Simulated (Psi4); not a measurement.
# CH2BrF (SMILES FCBr): levels of theory compared

Wanted: a comparison of 3 runs (B2PLYP/cc-pVDZ, DSD-PBEP86/cc-pVDZ, MP3/cc-pVDZ) of CH2BrF. 

The results are computed with Psi4 1.11.

4 further runs of the same task are left out: 2 that didn't finish, 2 set aside as unsound or not needed.

## Step 1: The molecule

The species is CH2BrF (5 atoms), meant as a singlet with charge 0. SMILES: `FCBr`. The C2–H4 distance was set to 1.632 Å, away from the relaxed value. At this shape a bond of the SMILES string is far longer than usual.

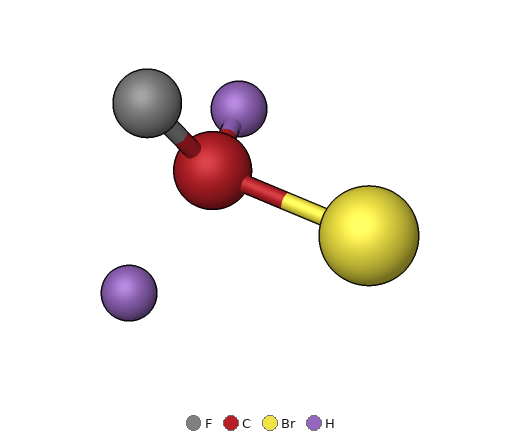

The structure, seen from a chosen angle (fluorine grey, carbon red, bromine yellow, hydrogen purple).

## Step 2: The energy at B2PLYP/cc-pVDZ (density fitting for correlation) (run 1)

The input, run.py:

```python
import psi4

psi4.set_memory(1600000000)
psi4.set_num_threads(1)
psi4.core.set_output_file('output.dat', False)

mol = psi4.geometry("""
0 1
F      0.67657298     2.82357775     0.85325103
C     -0.33802098     0.48523065     0.68997869
Br    -3.54091779     0.58765380    -1.07086811
H      1.52633179    -1.34850856    -0.94561895
H     -0.71539929    -0.24193597     2.57592536
units au
symmetry c1
no_reorient
no_com
""")

options = {'puream': True, 'e_convergence': 1e-09, 'd_convergence': 1e-08, 'scf_type': 'pk', 'dft_radial_points': 99, 'dft_spherical_points': 590, 'num_frozen_docc': 11}
psi4.set_options(options)

E = psi4.energy('b2plyp/cc-pVDZ')
print(f'total energy {E:.8f} hartree = {E * 27.211386:.5f} eV')
for k, v in sorted(psi4.core.scalar_variables().items()):
    print(f'{k:45s} {v:18.10f}')
```

The run is started by

```console
python run.py
```

output.dat:

```text
[...]
  Running in c1 symmetry.
[...]
  Nuclear repulsion =  163.117488813358705
[...]
  Multiplicity = 1
[...]
  Nalpha       = 26
  Nbeta        = 26
[...]
    Number of basis functions: 65
[...]
   @RKS iter   1: -2712.36764761464610   -1.80210e+00   8.95034e-03 DIIS/ADIIS
[...]
   @RKS iter  11: -2712.49411675782949   -6.36646e-12   4.61680e-09 DIIS
[...]
  @RKS Final Energy: -2712.49411675782949
   => Energetics <=
    Nuclear Repulsion Energy =            163.1174888133587046
    One-Electron Energy =               -4098.3486942603103671
    Two-Electron Energy =                1274.0106919361385280
    DFT Exchange-Correlation Energy =     -51.2736032470163678
    Empirical Dispersion Energy =           0.0000000000000000
    VV10 Nonlocal Energy =                  0.0000000000000000
    Total Energy =                      -2712.4941167578299428
[...]
 Multipole Moments:
 ------------------------------------------------------------------------------------
     Multipole            Electronic (a.u.)      Nuclear  (a.u.)        Total (a.u.)
 ------------------------------------------------------------------------------------
 L = 1.  Multiply by 2.5417464519 to convert [e a0] to [Debye]
 Dipole X            :        119.1926198         -119.0601592            0.1324606
 Dipole Y            :        -47.7717859           47.3010221           -0.4707638
 Dipole Z            :         24.3487705          -24.0309460            0.3178245
 Magnitude           :                                                    0.5832467
[...]
```

The script printed:

```text
total energy -2712.64898222 hartree = -73814.93854 eV
B2PLYP DOUBLE-HYBRID CORRECTION ENERGY             -0.1548654641
B2PLYP TOTAL ENERGY                             -2712.6489822220
CURRENT ENERGY                                  -2712.6489822220
CURRENT REFERENCE ENERGY                        -2712.4941167578
DD SOLVATION ENERGY                                 0.0000000000
DFT FUNCTIONAL TOTAL ENERGY                     -2712.4941167578
DFT TOTAL ENERGY                                -2712.6489822220
DFT VV10 ENERGY                                     0.0000000000
DFT XC ENERGY                                     -51.2736032470
DOUBLE-HYBRID CORRECTION ENERGY                    -0.1548654641
GRID ELECTRONS ALPHA                               25.9999999961
GRID ELECTRONS BETA                                25.9999999961
GRID ELECTRONS TOTAL                               51.9999999923
NUCLEAR REPULSION ENERGY                          163.1174888134
ONE-ELECTRON ENERGY                             -4098.3486942603
PCM POLARIZATION ENERGY                             0.0000000000
PE ENERGY                                           0.0000000000
SCF ITERATION ENERGY                            -2712.4941167578
SCF ITERATIONS                                     11.0000000000
SCF TOTAL ENERGY                                -2712.4941167578
TWO-ELECTRON ENERGY                              1274.0106919361
XC GRID RADIAL POINTS                              99.0000000000
XC GRID SPHERICAL POINTS                          590.0000000000
XC GRID TOTAL POINTS                           275693.0000000000
```

Wall time 7.2 s (1 thread of AMD EPYC 9B45 (Zen 5), shared host); peak memory 0.92 GiB.

## Step 3: A single-point energy at DSD-PBEP86/cc-pVDZ (density fitting for correlation) (run 2)

The input, input.json:

```json
{
 "schema_name": "qcschema_input",
 "schema_version": 1,
 "molecule": {
  "schema_name": "qcschema_molecule",
  "schema_version": 2,
  "symbols": ["F", "C", "Br", "H", "H"],
  "geometry": [0.67657298, 2.82357775, 0.85325103, -0.33802098, 0.48523065, 0.68997869, -3.54091779, 0.5876538, -1.07086811, 1.52633179, -1.34850856, -0.94561895, -0.71539929, -0.24193597, 2.57592536],
  "molecular_charge": 0,
  "molecular_multiplicity": 1,
  "fix_symmetry": "c1"
 },
 "driver": "energy",
 "model": {
  "method": "dsd-pbep86",
  "basis": "cc-pVDZ"
 },
 "keywords": {
  "puream": true,
  "e_convergence": 1e-09,
  "d_convergence": 1e-08,
  "scf_type": "pk",
  "dft_radial_points": 99,
  "dft_spherical_points": 590,
  "num_frozen_docc": 11
 }
}
```

The run is started by

```console
psi4 --qcschema input.json -n 1 --memory 1600MB
```

stdout:

```text
[...]
  Running in c1 symmetry.
[...]
  Nuclear repulsion =  163.117488813358705
[...]
  Multiplicity = 1
[...]
  Nalpha       = 26
  Nbeta        = 26
[...]
    Number of basis functions: 65
[...]
   @RKS iter   1: -2711.65806588761598   -1.92325e+00   8.72788e-03 ADIIS/DIIS
[...]
   @RKS iter  11: -2711.78202990251839   -1.81899e-12   6.52091e-09 DIIS
[...]
  @RKS Final Energy: -2711.78202990251839
   => Energetics <=
    Nuclear Repulsion Energy =            163.1174888133587046
    One-Electron Energy =               -4098.3119918607781074
    Two-Electron Energy =                1253.9489648696196582
    DFT Exchange-Correlation Energy =     -30.5364917247187577
    Empirical Dispersion Energy =           0.0000000000000000
    VV10 Nonlocal Energy =                  0.0000000000000000
    Total Energy =                      -2711.7820299025188433
[...]
 Multipole Moments:
 ------------------------------------------------------------------------------------
     Multipole            Electronic (a.u.)      Nuclear  (a.u.)        Total (a.u.)
 ------------------------------------------------------------------------------------
 L = 1.  Multiply by 2.5417464519 to convert [e a0] to [Debye]
 Dipole X            :         -6.1396357            6.2930346            0.1533988
 Dipole Y            :          0.6097773           -1.1253569           -0.5155797
 Dipole Z            :         -2.7653107            3.0894578            0.3241470
 Magnitude           :                                                    0.6280326
[...]
```

The result, in JSON:

```text
{
 "driver": "energy",
 "model": {
  "method": "dsd-pbep86",
  "basis": "cc-pVDZ"
 },
 "success": true,
 "return_result": -2712.0292321973484,
 "properties": {
  "calcinfo_nbasis": 65,
  "calcinfo_nmo": 65,
  "calcinfo_nalpha": 26,
  "calcinfo_nbeta": 26,
  "calcinfo_natom": 5,
  "nuclear_repulsion_energy": 163.1174888133587,
  "return_energy": -2712.0292321973484,
  "scf_one_electron_energy": -4098.311991860778,
  "scf_two_electron_energy": 1253.9489648696197,
  "scf_xc_energy": -30.536491724718758,
  "scf_dipole_moment": [0.15339884158231687, -0.5155796586361834, 0.3241470471108907],
  "scf_total_energy": -2711.7820299025184,
  "scf_iterations": 11
 }
}
```

Run time: 7.2 s. Hardware: 1 thread of AMD EPYC 9B45 (Zen 5), shared host; peak memory 0.93 GiB.

## Step 4: The energy at MP3/cc-pVDZ (run 3)

The input, calc.py:

```python
import psi4

psi4.set_memory('1600 MB')
psi4.set_num_threads(1)
psi4.set_output_file('run.log', False)

geom = psi4.geometry("""
0 1
F
C 1 1.351623
Br 2 1.93491 1 110.6766
H 2 1.6322 1 109.75952 3 117.76104
H 2 1.088097 1 109.75704 4 124.4732
units angstrom
symmetry c1
""")

options = {'basis': 'cc-pVDZ', 'puream': True, 'e_convergence': 1e-09, 'd_convergence': 1e-08, 'scf_type': 'pk', 'num_frozen_docc': 11, 'mp_type': 'conv'}
psi4.set_options(options)

result = psi4.energy('mp3', molecule=geom)
print('E =', round(result, 9))
for k, v in sorted(psi4.core.scalar_variables().items()):
    print(f'{k:45s} {v:18.10f}')
```

The run is started by

```console
python calc.py
```

run.log:

```text
[...]
  Running in c1 symmetry.
[...]
  Nuclear repulsion =  163.117469181227307
[...]
  Multiplicity = 1
[...]
  Nalpha       = 26
  Nbeta        = 26
[...]
    Number of basis functions: 65
[...]
   @RHF iter   1: -2710.62676273006991   -2.09919e+00   8.69881e-03 DIIS/ADIIS
[...]
   @RHF iter  12: -2710.75916302901624   -3.18323e-12   2.39273e-09 DIIS
[...]
  @RHF Final Energy: -2710.75916302901624
   => Energetics <=
    Nuclear Repulsion Energy =            163.1174691812273068
    One-Electron Energy =               -4098.2900782458655158
    Two-Electron Energy =                1224.4134460356219734
    Total Energy =                      -2710.7591630290162357
[...]
 Multipole Moments:
 ------------------------------------------------------------------------------------
     Multipole            Electronic (a.u.)      Nuclear  (a.u.)        Total (a.u.)
 ------------------------------------------------------------------------------------
 L = 1.  Multiply by 2.5417464519 to convert [e a0] to [Debye]
 Dipole X            :         -0.5974859            0.4553962           -0.1420897
 Dipole Y            :         -6.4025631            6.8867435            0.4841804
 Dipole Z            :          2.0955094           -1.6669911            0.4285182
 Magnitude           :                                                    0.6620030
[...]
	SCS-MP2 Total Energy (a.u.)        : -2711.21542252454947
	SOS-MP2 Total Energy (a.u.)        : -2711.20899889734847
[...]
	SOS-PI-MP2 Total Energy (a.u.)     : -2711.24360165645112
[...]
	MP2 Total Energy (a.u.)            : -2711.22826977895147
[...]
	SCS-MP3 Total Energy (a.u.)        : -2711.21979443538112
[...]
	MP3 Total Energy (a.u.)            : -2711.24575742227898
[...]
```

It took 6.3 s on 1 thread of AMD EPYC 9B45 (Zen 5), shared host; peak memory 0.43 GiB.

## Step 5: Overview of the runs

```csv
run,level,fitting correlation,integration grid,energy (Eh),HOMO energy (eV),LUMO energy (eV),HOMO–LUMO gap (eV),wall time
1,B2PLYP/cc-pVDZ (density fitting for correlation),density fitting,99 radial × 590 angular,-2712.648982,-9.06,0.23,9.29,7.2 s
2,DSD-PBEP86/cc-pVDZ (density fitting for correlation),density fitting,99 radial × 590 angular,-2712.029232,-9.96,1.06,11.01,7.2 s
3,MP3/cc-pVDZ,none,–,-2711.245757,-10.97,2.48,13.45,6.3 s
```

## Step 6: Summary of results

| quantity | value |
| --- | --- |
| run 3: total energy | -2711.24576 Eh |
| run 3: HOMO energy (Hartree–Fock orbitals) | -10.97 eV |
| run 3: LUMO energy (Hartree–Fock orbitals) | 2.48 eV |
| run 3: HOMO–LUMO gap (Hartree–Fock orbitals) | 13.45 eV |
| run 3: correlation energy (11 core orbitals frozen) | -486.6 mEh |

**Reading.** Totals of different functionals can't be ranked against each other. All runs together took 21 s, the longest 7.2 s.
